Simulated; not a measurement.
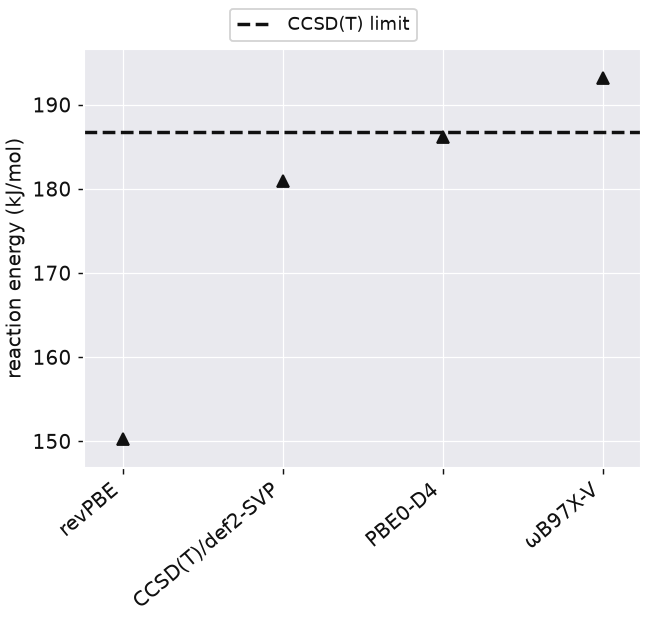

Electronic reaction energy of BGeNH₅OCl (NB(Cl)[O][GeH3]) → BNH₃OCl (NB(O)Cl) + GeH₂ ([GeH2]) [singlet] (SMILES in brackets) at several levels (functionals in def2-TZVPP unless a basis is named), isolated molecules at PBE0-D4 triple-zeta geometries, minima by their frequencies, no zero-point or thermal terms. The line is frozen-core CCSD(T) at the basis limit (MP2 extrapolated from triple and quadruple zeta, plus CCSD(T) less MP2 in a smaller set). No dispersion term is added to revPBE. The distance of CCSD(T)/def2-SVP to the limit includes basis error. The limit lies 6.8 kJ/mol from CCSD(T)/def2-TZVPP, so the line itself is uncertain by a part of that.

Q: Which level comes closest to the line (CCSD(T) limit), and which misses most?

A: Closest PBE0-D4 (186.2 kJ/mol), against 186.8 kJ/mol; farthest revPBE (150.3 kJ/mol).

Q: What do zero-point energy and temperature add?

A: Zero-point change −6.2 kJ/mol; at 298.15 K and 1 bar the CCSD(T) limit plus thermal terms gives an enthalpy of reaction of 183.4 and a free energy of 141.2 kJ/mol (harmonic PBE0-D4 modes, ideal gas).

Note: no scalar relativity up to krypton; outer-core shells are correlated without core-valence functions, which makes the correlated values less sure; one conformer of each flexible molecule.
